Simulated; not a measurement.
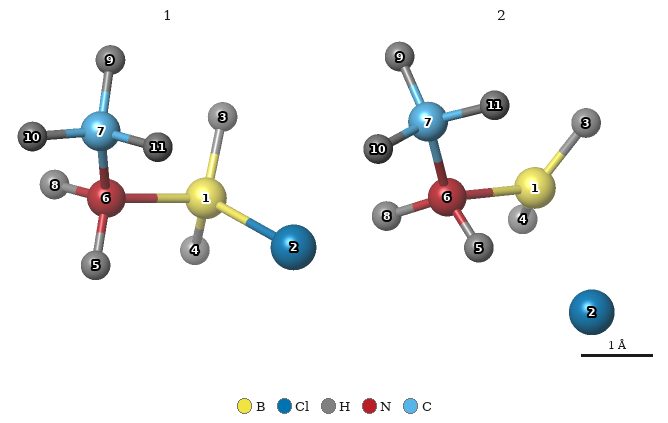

Two geometries of CH7BClN (started from a transition state, displaced along its imaginary mode), drawn at one scale. One is the start of a relaxation, the other its converged end. Style: ball-and-stick. Shown from a free direction.

The calculation used RKS PBE0-D4/def2-TZVP. (force threshold 0.005 eV/Å; at most 200 steps)

Which geometry has the lower energy?

Answer. Structure 1 is the relaxed one. Cl2 moves most after the best rigid fit: 1.05 Å. By element the largest moves are Cl 1.05 Å, H 0.74 Å, B 0.20 Å, C 0.19 Å, N 0.11 Å. Near-neighbour distances that change, for instance: Cl2–H5 1.840 → 2.810 Å, B1–Cl2 2.320 → 1.859 Å, Cl2–N6 2.632 → 2.763 Å, H5–N6 0.919 → 1.018 Å. New bonds form: B1–Cl2 (2.32 → 1.86 Å). Among the angles between lasting bonds that change: B1–N6–H5 85.7° → 107.1°, H3–B1–H4 123.8° → 115.1°, H4–B1–N6 114.4° → 105.9°. After 13 geometry steps the energy has fallen by 34.8 kcal/mol. Largest force component: 6.7 eV/Å at the start, 0.00086 eV/Å at the end.

Cost: the PBE0-D4/def2-TZVP run behind this (11 atoms in its input) took 36 s of wall time on 4 threads of Arm Neoverse V1. Launch command: `dft run in.yaml --threads 4 --pin off --events-out ev --progress --plain --max-ram 9574MiB`. The host was shared, and the program was a development build.
